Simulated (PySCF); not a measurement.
Geometry relaxation of CH$_{3}$BOSi (part 1 of 3)

CH$_{3}$BOSi, computed with RKS PBE0-D4/def2-TZVP, density fitting (PySCF 2.14.0).

The run did not end well.

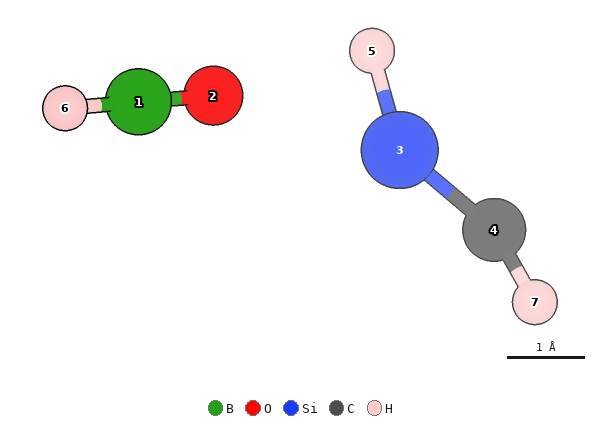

Fig. 1: The structure as given in the input (ball-and-stick view, seen at a tilt; atoms are numbered from 1 in the order of the input).

### Input
```python
import json, numpy as np
from pyscf import gto, scf, dft, mp, cc
EV, BOHR = 27.211386245988, 0.529177210903
mol = gto.M(atom="""
B -1.158783 1.534807 1.067942
O -0.132859 0.966156 0.755574
Si 1.675306 -0.988084 -0.371655
C 2.019510 -2.387813 -1.190577
H 2.619025 0.110055 -0.008499
H -2.168782 2.088762 1.371695
H 1.647657 -3.333832 -1.606391
""", basis="def2-tzvp", charge=0, spin=0, max_memory=4335, verbose=0)
def mean_field(mol, dm=None):
    mf = dft.RKS(mol, xc="pbe0").density_fit()
    mf.conv_tol = 1e-9; mf.grids.level = 4
    mf.kernel(dm0=dm)
    if not mf.converged: mf = mf.newton().run(mf.mo_coeff, mf.mo_occ)
    assert mf.converged
    return mf
def d4(mol):
    from pyscf.dispersion.dftd4 import DFTD4Dispersion
    real = gto.M(atom=[(mol.atom_pure_symbol(i), mol.atom_coord(i)) for i in range(7)], unit='B', charge=mol.charge, spin=None, basis='def2-svp', verbose=0)
    r = DFTD4Dispersion(real, xc="pbe0", atm=True).get_dispersion(grad=True); return r["energy"], r["gradient"]
def energy_and_gradient(mol, dm=None):
    mf = mean_field(mol, dm); e, g = d4(mol)
    return mf, (mf.e_tot + e) * EV, (mf.nuc_grad_method().kernel()[:7] + g) * EV / BOHR
out = {}
# rational-function steps on a BFGS-updated Hessian; the first Hessian (eV/A^2) comes from GFN2-xTB
H = np.load("h0.npy"); x = mol.atom_coords(unit="A").ravel(); dm = old = None; trust = 0.2; steps = []
for it in range(90):
    mol.set_geom_(x.reshape(-1, 3), unit="A"); mf, e, g = energy_and_gradient(mol, dm); g = g.ravel(); dm = mf.make_rdm1()
    print(f"relax step {it + 1}: E = {e:.6f} eV, largest force component {abs(g).max():.4f} eV/A", flush=True); steps.append([e, x.reshape(-1, 3).tolist(), (-g).reshape(-1, 3).tolist()])
    if abs(g).max() < 0.008: out['converged'] = True; break
    if old is not None:
        s, z = x - old[0], g - old[1]
        if s @ z > 1e-8: H = H + np.outer(z, z) / (s @ z) - np.outer(H @ s, H @ s) / (s @ H @ s)
        trust = max(0.03, trust / 2) if e > old[2] + 1e-4 else min(0.35, trust * 1.3)
    w, V = np.linalg.eigh(H); w = np.maximum(abs(w), 0.08); f = V.T @ g; M = np.diag(np.append(w, 0.0)); M[-1, :-1] = M[:-1, -1] = f
    dx = V @ (-f / (w - np.linalg.eigvalsh(M)[0])); big = np.linalg.norm(dx.reshape(-1, 3), axis=1).max(); dx *= min(1, trust / big)
    old = (x, g, e); x = x + dx
out.update(energy=e, forces=steps[-1][2], positions=steps[-1][1], steps=steps)
out['s2'] = mf.spin_square()[0]; out['nelec'] = mol.nelec
print(f"Total energy {out['energy']:.6f} eV, <S^2> {out['s2']:.4f}")
json.dump(out, open("out.json", "w"), default=float)
```

Run on 2 threads of Arm Neoverse V1, 23 GiB of memory available, shared host.

Launched with:
```bash
OMP_NUM_THREADS=2 python run.py
```

### Output
```
79 eV, largest force component 0.0963 eV/A
relax step 10: E = -11677.095626 eV, largest force component 0.1858 eV/A
relax step 11: E = -11677.097090 eV, largest force component 0.1702 eV/A
relax step 12: E = -11677.098502 eV, largest force component 0.0682 eV/A
relax step 13: E = -11677.099596 eV, largest force component 0.2450 eV/A
relax step 14: E = -11677.100691 eV, largest force component 0.0911 eV/A
relax step 15: E = -11677.100586 eV, largest force component 0.2501 eV/A
relax step 16: E = -11677.101930 eV, largest force component 0.1405 eV/A
relax step 17: E = -11677.102339 eV, largest force component 0.0895 eV/A
relax step 18: E = -11677.103178 eV, largest force component 0.0554 eV/A
relax step 19: E = -11677.103930 eV, largest force component 0.0922 eV/A
relax step 20: E = -11677.104499 eV, largest force component 0.1547 eV/A
relax step 21: E = -11677.105638 eV, largest force component 0.0790 eV/A
relax step 22: E = -11677.105208 eV, largest force component 0.1963 eV/A
relax step 23: E = -11677.107066 eV, largest force component 0.1717 eV/A
relax step 24: E = -11677.107533 eV, largest force component 0.0645 eV/A
relax step 25: E = -11677.108139 eV, largest force component 0.1237 eV/A
relax step 26: E = -11677.108931 eV, largest force component 0.0945 eV/A
relax step 27: E = -11677.109374 eV, largest force component 0.2049 eV/A
relax step 28: E = -11677.110207 eV, largest force component 0.0557 eV/A
relax step 29: E = -11677.110233 eV, largest force component 0.1526 eV/A
relax step 30: E = -11677.110899 eV, largest force component 0.0567 eV/A
relax step 31: E = -11677.111282 eV, largest force component 0.0710 eV/A
relax step 32: E = -11677.111934 eV, largest force component 0.1119 eV/A
relax step 33: E = -11677.112374 eV, largest force component 0.0529 eV/A
relax step 34: E = -11677.112694 eV, largest force component 0.0429 eV/A
relax step 35: E = -11677.112960 eV, largest force component 0.0271 eV/A
relax step 36: E = -11677.113177 eV, largest force component 0.0202 eV/A
relax step 37: E = -11677.113417 eV, largest force component 0.0161 eV/A
relax step 38: E = -11677.113650 eV, largest force component 0.0865 eV/A
relax step 39: E = -11677.113873 eV, largest force component 0.0294 eV/A
relax step 40: E = -11677.114181 eV, largest force component 0.0431 eV/A
relax step 41: E = -11677.114434 eV, largest force component 0.0837 eV/A
relax step 42: E = -11677.114706 eV, largest force component 0.0683 eV/A
relax step 43: E = -11677.115009 eV, largest force component 0.0721 eV/A
relax step 44: E = -11677.114959 eV, largest force component 0.1027 eV/A
relax step 45: E = -11677.115552 eV, largest force component 0.0373 eV/A
relax step 46: E = -11677.115747 eV, largest force component 0.1236 eV/A
relax step 47: E = -11677.115953 eV, largest force component 0.0447 eV/A
relax step 48: E = -11677.116450 eV, largest force component 0.0556 eV/A
relax step 49: E = -11677.116927 eV, largest force component 0.1116 eV/A
relax step 50: E = -11677.117402 eV, largest force component 0.1027 eV/A
relax step 51: E = -11677.117932 eV, largest force component 0.1602 eV/A
relax step 52: E = -11677.119706 eV, largest force component 0.0699 eV/A
relax step 53: E = -11677.120848 eV, largest force component 0.2366 eV/A
relax step 54: E = -11677.122351 eV, largest force component 0.2201 eV/A
relax step 55: E = -11677.095056 eV, largest force component 0.9269 eV/A
relax step 56: E = -11677.126104 eV, largest force component 0.3270 eV/A
relax step 57: E = -11677.126710 eV, largest force component 0.2369 eV/A
relax step 58: E = -11677.130685 eV, largest force component 0.2975 eV/A
relax step 59: E = -11677.121682 eV, largest force component 0.5362 eV/A
relax step 60: E = -11677.135099 eV, largest force component 0.3389 eV/A
relax step 61: E = -11677.137198 eV, largest force component 0.2419 eV/A
relax step 62: E = -11677.139722 eV, largest force component 0.2512 eV/A
relax step 63: E = -11677.125190 eV, largest force component 1.2352 eV/A
relax step 64: E = -11677.141460 eV, largest force component 0.3690 eV/A
relax step 65: E = -11677.137004 eV, largest force component 0.2522 eV/A
relax step 66: E = -11677.143734 eV, largest force component 0.1289 eV/A
relax step 67: E = -11677.144410 eV, largest force component 0.1088 eV/A
relax step 68: E = -11677.145935 eV, largest force component 0.1167 eV/A
relax step 69: E = -11677.158175 eV, largest force component 0.3891 eV/A
relax step 70: E = -11677.421061 eV, largest force component 1.8991 eV/A
relax step 71: E = -11678.267949 eV, largest force component 5.4597 eV/A
relax step 72: E = -11679.718473 eV, largest force component 1.5571 eV/A
relax step 73: E = -11678.373433 eV, largest force component 7.6137 eV/A
relax step 74: E = -11679.836134 eV, largest force component 2.8162 eV/A
relax step 75: E = -11679.428589 eV, largest force component 5.7517 eV/A
relax step 76: E = -11680.206799 eV, largest force component 1.8388 eV/A
relax step 77: E = -11680.346742 eV, largest force component 1.1895 eV/A
relax step 78: E = -11680.210160 eV, largest force component 2.7029 eV/A
relax step 79: E = -11680.354114 eV, largest force component 2.0366 eV/A
relax step 80: E = -11680.455052 eV, largest force component 0.5574 eV/A
relax step 81: E = -11680.411193 eV, largest force component 1.0693 eV/A
relax step 82: E = -11680.478812 eV, largest force component 0.9325 eV/A
relax step 83: E = -11680.466917 eV, largest force component 0.7984 eV/A
relax step 84: E = -11680.497832 eV, largest force component 0.2914 eV/A
relax step 85: E = -11680.497422 eV, largest force component 0.3684 eV/A
relax step 86: E = -11680.502710 eV, largest force component 0.4152 eV/A
relax step 87: E = -11680.510255 eV, largest force component 0.2546 eV/A
relax step 88: E = -11680.513874 eV, largest force component 0.2178 eV/A
relax step 89: E = -11680.517293 eV, largest force component 0.2369 eV/A
relax step 90: E = -11680.519772 eV, largest force component 0.1372 eV/A
```

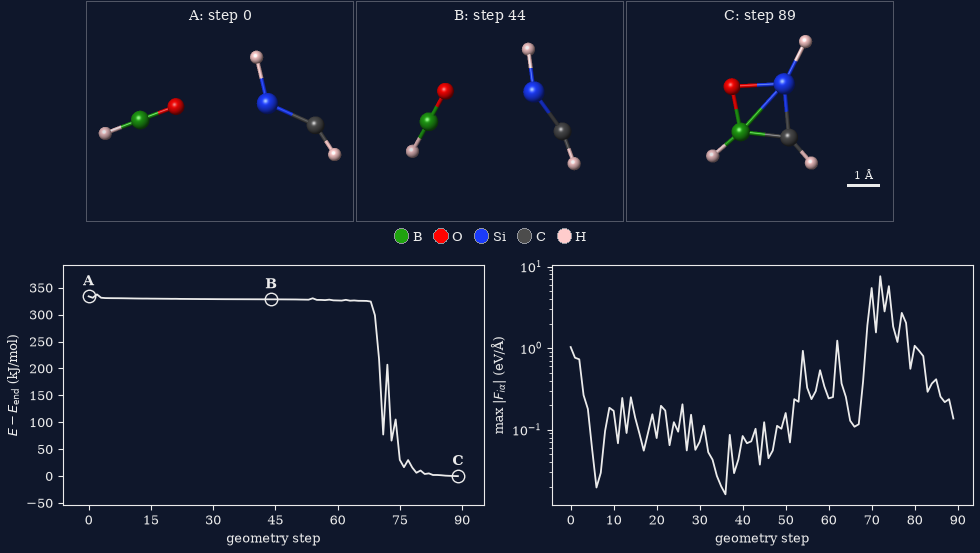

Fig. 2: Frames of the relaxation (ball-and-stick view, seen at a tilt) above the curves, on which the letters mark them (steps are counted from 0).

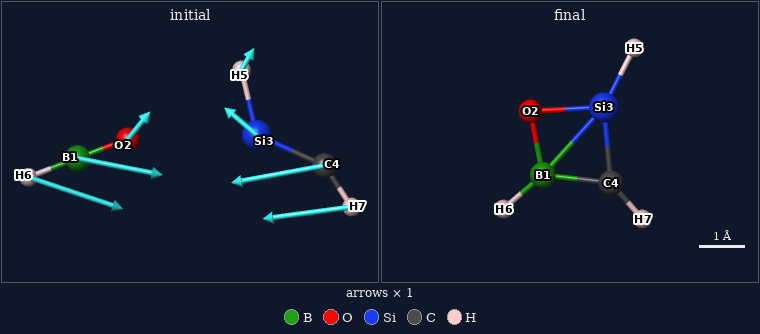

Fig. 3: Before (left) and after (right) the relaxation, at one scale (ball-and-stick view, seen at a tilt). The teal arrows give the displacements, at true length. The relaxation stopped without meeting its thresholds, so the last structure isn't shown to be converged. The atom that moves furthest after the best rigid fit is H6 (2.23 Å). By element the largest moves are H 2.23 Å, C 2.13 Å, B 1.95 Å, Si 0.96 Å, O 0.82 Å. Distances before and after: B1–C4 5.531 → 1.533 Å, B1–Si3 4.058 → 2.054 Å, O2–Si3 2.891 → 1.646 Å, B1–O2 1.214 → 1.463 Å. New bonds form: B1–C4 (5.53 → 1.53 Å), B1–Si3 (4.06 → 2.05 Å), O2–Si3 (2.89 → 1.65 Å). Among the angles that change: O2–B1–H6 179.7° → 120.4°, C4–Si3–H5 127.6° → 148.0°, Si3–C4–H7 147.6° → 144.2°. The energy falls by 334.1 kJ/mol in 89 geometry steps. Largest force component: 1 eV/Å at the start, 0.14 eV/Å at the end. (Atoms are counted from 1 in the order of the input.)

```
Total energy -11680.519772 eV, <S^2> 0.0000
```

### Trajectory as extended XYZ (Å, eV, eV/Å), 90 frames, from step=1 to step=90
```
7
Properties=species:S:1:pos:R:3:forces:R:3 step=1 energy=-11677.05733
B    -1.1588    1.5348    1.0679    0.6192  -0.3844  -0.2115
O    -0.1329    0.9662    0.7556   -1.0309   0.6039   0.3299
Si    1.6753   -0.9881   -0.3717    0.3202  -0.5510  -0.3630
C     2.0195   -2.3878   -1.1906   -0.3951   0.2204   0.2164
H     2.6190    0.1101   -0.0085   -0.1536  -0.2173  -0.0830
H    -2.1688    2.0888    1.3717    0.4200  -0.2227  -0.1212
H     1.6477   -3.3338   -1.6064    0.2200   0.5514   0.2326
7
Properties=species:S:1:pos:R:3:forces:R:3 step=2 energy=-11677.08491
B    -1.1633    1.5195    1.0606    0.0929  -0.0647  -0.0355
O    -0.1415    0.9696    0.7573    0.0445   0.0054  -0.0023
Si    1.7112   -0.9714   -0.3759   -0.0732  -0.6425  -0.3199
C     1.9827   -2.3857   -1.1709    0.0768   0.7633   0.3604
H     2.6436    0.1050   -0.0118    0.0924   0.0530   0.0159
H    -2.1565    2.0569    1.3562   -0.1176   0.0578   0.0332
H     1.6228   -3.3025   -1.5964   -0.1163  -0.1724  -0.0519
7
Properties=species:S:1:pos:R:3:forces:R:3 step=3 energy=-11677.01997
B    -1.0855    1.4763    1.0303   -0.5069   0.2881   0.1605
O    -0.0720    0.9282    0.7332    0.7287  -0.4041  -0.2072
Si    1.4834   -0.9860   -0.3120    0.5568  -0.0786  -0.1904
C     2.0285   -2.2786   -1.1830   -0.4750   0.0994   0.3006
H     2.4612    0.0720    0.0106   -0.0610   0.1279   0.0712
H    -2.0669    2.0147    1.3244   -0.3576   0.1818   0.0953
H     1.7451   -3.2359   -1.5844    0.1145  -0.2141  -0.2301
7
Properties=species:S:1:pos:R:3:forces:R:3 step=4 energy=-11677.08458
B    -1.1383    1.4956    1.0445   -0.2186   0.1156   0.0649
O    -0.1123    0.9538    0.7532    0.2654  -0.1341  -0.0716
Si    1.6086   -0.9821   -0.3468    0.1296   0.1123   0.0396
C     2.0159   -2.3298   -1.1756   -0.1117  -0.1354  -0.0334
H     2.5528    0.0878    0.0271   -0.0178   0.0475   0.0280
H    -2.1377    2.0290    1.3319   -0.0838   0.0347   0.0176
H     1.7036   -3.2637   -1.6155    0.0364  -0.0406  -0.0449
7
Properties=species:S:1:pos:R:3:forces:R:3 step=5 energy=-11677.09109
B    -1.1619    1.4811    1.0463    0.0975  -0.0588  -0.0310
O    -0.1230    0.9507    0.7595   -0.1157   0.0751   0.0418
Si    1.6756   -0.9723   -0.3399    0.0364  -0.1796  -0.1047
C     2.0032   -2.3263   -1.1991    0.0045   0.1738   0.1587
H     2.5890    0.1190    0.0504    0.0056  -0.0091  -0.0257
H    -2.1742    2.0017    1.3280    0.0074  -0.0108  -0.0062
H     1.6800   -3.2637   -1.6226   -0.0359   0.0092  -0.0330
7
Properties=species:S:1:pos:R:3:forces:R:3 step=6 energy=-11677.09246
B    -1.1831    1.4908    1.0512    0.0518  -0.0362  -0.0194
O    -0.1388    0.9704    0.7683   -0.0572   0.0425   0.0200
Si    1.6926   -0.9742   -0.3575    0.0118  -0.0132  -0.0094
C     2.0240   -2.3496   -1.1727   -0.0321   0.0238  -0.0269
H     2.6108    0.1128    0.0358   -0.0003  -0.0207   0.0039
H    -2.2017    2.0015    1.3285    0.0105  -0.0108  -0.0051
H     1.6811   -3.2645   -1.6319    0.0156   0.0143   0.0368
7
Properties=species:S:1:pos:R:3:forces:R:3 step=7 energy=-11677.09320
B    -1.1780    1.4852    1.0462   -0.0196  -0.0005   0.0003
O    -0.1326    0.9690    0.7639    0.0190   0.0064   0.0017
Si    1.6938   -0.9709   -0.3503   -0.0077   0.0107   0.0101
C     2.0110   -2.3405   -1.1775    0.0104   0.0085   0.0005
H     2.6179    0.1139    0.0306    0.0064   0.0023   0.0003
H    -2.1983    1.9922    1.3233    0.0048  -0.0083  -0.0042
H     1.6708   -3.2647   -1.6155   -0.0134  -0.0195  -0.0088
7
Properties=species:S:1:pos:R:3:forces:R:3 step=8 energy=-11677.09361
B    -1.1684    1.4678    1.0358    0.0017  -0.0101  -0.0051
O    -0.1174    0.9600    0.7577   -0.0047   0.0227   0.0107
Si    1.6967   -0.9567   -0.3416   -0.0115  -0.0087   0.0023
C     1.9924   -2.3293   -1.1713    0.0296   0.0044  -0.0001
H     2.6301    0.1213    0.0353    0.0040  -0.0013  -0.0037
H    -2.1937    1.9669    1.3089    0.0039  -0.0092  -0.0046
H     1.6448   -3.2528   -1.6060   -0.0230   0.0017   0.0004
7
Properties=species:S:1:pos:R:3:forces:R:3 step=9 energy=-11677.09448
B    -1.1626    1.4495    1.0251    0.0878  -0.0473  -0.0253
O    -0.0956    0.9666    0.7582   -0.0963   0.0661   0.0350
Si    1.7115   -0.9430   -0.3292   -0.0132  -0.0133   0.0019
C     1.9707   -2.3158   -1.1702    0.0255  -0.0225   0.0040
H     2.6620    0.1233    0.0390   -0.0022  -0.0025  -0.0103
H    -2.2024    1.9244    1.2877    0.0133  -0.0146  -0.0080
H     1.6009   -3.2366   -1.5941   -0.0150   0.0339   0.0029
7
Properties=species:S:1:pos:R:3:forces:R:3 step=10 energy=-11677.09563
B    -1.1512    1.4365    1.0184    0.1531  -0.0734  -0.0400
O    -0.0652    0.9865    0.7655   -0.1858   0.1002   0.0546
Si    1.7237   -0.9320   -0.3172   -0.0029  -0.0099   0.0014
C     1.9451   -2.3055   -1.1684   -0.0041  -0.0496  -0.0029
H     2.6962    0.1191    0.0397   -0.0115  -0.0084  -0.0128
H    -2.2100    1.8786    1.2672    0.0418  -0.0243  -0.0140
H     1.5452   -3.2172   -1.5874    0.0090   0.0653   0.0141
7
Properties=species:S:1:pos:R:3:forces:R:3 step=11 energy=-11677.09709
B    -1.1324    1.4384    1.0198    0.1424  -0.0678  -0.0371
O    -0.0301    1.0221    0.7807   -0.1702   0.0832   0.0458
Si    1.7263   -0.9316   -0.3075    0.0193   0.0254   0.0145
C     1.9169   -2.3039   -1.1685   -0.0547  -0.0850  -0.0274
H     2.7225    0.1031    0.0350   -0.0205  -0.0135  -0.0084
H    -2.2081    1.8457    1.2543    0.0402  -0.0186  -0.0113
H     1.4851   -3.2014   -1.5891    0.0432   0.0759   0.0244
7
Properties=species:S:1:pos:R:3:forces:R:3 step=12 energy=-11677.09850
B    -1.1062    1.4370    1.0186    0.0499  -0.0338  -0.0182
O     0.0058    1.0451    0.7892   -0.0682   0.0416   0.0222
Si    1.7216   -0.9300   -0.2970    0.0217  -0.0142  -0.0097
C     1.8828   -2.3029   -1.1651   -0.0463  -0.0029   0.0020
H     2.7344    0.0932    0.0289   -0.0129  -0.0104  -0.0030
H    -2.1925    1.8194    1.2431    0.0277  -0.0110  -0.0070
H     1.4310   -3.1881   -1.5874    0.0279   0.0305   0.0141
7
Properties=species:S:1:pos:R:3:forces:R:3 step=13 energy=-11677.09960
B    -1.0816    1.4242    1.0079    0.1906  -0.0633  -0.0385
O     0.0511    1.0767    0.7976   -0.2450   0.0829   0.0493
Si    1.7172   -0.9236   -0.2759    0.0130  -0.0017   0.0015
C     1.8474   -2.2919   -1.1546   -0.0031   0.0531   0.0180
H     2.7442    0.0913    0.0227    0.0052   0.0076   0.0057
H    -2.1864    1.7650    1.2146    0.0575  -0.0228  -0.0137
H     1.3834   -3.1690   -1.5736   -0.0179  -0.0560  -0.0219
7
Properties=species:S:1:pos:R:3:forces:R:3 step=14 energy=-11677.10069
B    -1.0497    1.4287    1.0016   -0.0177   0.0094   0.0036
O     0.0870    1.1007    0.8035    0.0764  -0.0211  -0.0117
Si    1.7093   -0.9311   -0.2571    0.0050  -0.0362  -0.0155
C     1.8076   -2.2912   -1.1534    0.0210   0.0911   0.0423
H     2.7489    0.0756    0.0218    0.0157   0.0136   0.0041
H    -2.1569    1.7519    1.1969   -0.0624   0.0102   0.0065
H     1.3344   -3.1641   -1.5691   -0.0377  -0.0671  -0.0292
7
Properties=species:S:1:pos:R:3:forces:R:3 step=15 energy=-11677.10059
B    -1.0259    1.4141    0.9907    0.0610  -0.0223  -0.0147
O     0.1256    1.1203    0.8094   -0.1276   0.0404   0.0255
Si    1.7246   -0.9198   -0.2353    0.0064  -0.2501  -0.1562
C     1.7627   -2.2777   -1.1511   -0.0178   0.1874   0.1270
H     2.7883    0.0711    0.0245   -0.0172  -0.0308  -0.0189
H    -2.1512    1.7007    1.1684    0.0667  -0.0186  -0.0121
H     1.2573   -3.1421   -1.5600    0.0288   0.0940   0.0493
7
Properties=species:S:1:pos:R:3:forces:R:3 step=16 energy=-11677.10193
B    -1.0293    1.4152    0.9782    0.0342  -0.0190  -0.0117
O     0.1273    1.1360    0.8059   -0.1405   0.0386   0.0249
Si    1.7205   -0.9218   -0.2269    0.0299   0.0200   0.0130
C     1.7730   -2.2773   -1.1323   -0.0166  -0.0199  -0.0157
H     2.7787    0.0778    0.0146   -0.0105  -0.0084  -0.0023
H    -2.1614    1.6858    1.1464    0.1019  -0.0226  -0.0154
H     1.2780   -3.1470   -1.5356    0.0019   0.0113   0.0071
7
Properties=species:S:1:pos:R:3:forces:R:3 step=17 energy=-11677.10234
B    -1.0188    1.4147    0.9719    0.0895  -0.0068  -0.0077
O     0.1374    1.1381    0.8032   -0.0113  -0.0047   0.0000
Si    1.7203   -0.9250   -0.2196    0.0176  -0.0110  -0.0014
C     1.7575   -2.2792   -1.1284    0.0038   0.0301   0.0104
H     2.7815    0.0728    0.0103    0.0016   0.0016  -0.0008
H    -2.1428    1.6890    1.1395   -0.0840   0.0096   0.0061
H     1.2561   -3.1461   -1.5268   -0.0170  -0.0188  -0.0067
```

Time and hardware: the PBE0-D4/def2-TZVP run behind this (7 atoms in its input) lasted 31 min of wall time on 2 threads of Arm Neoverse V1. The machine was shared, so the time is rough.
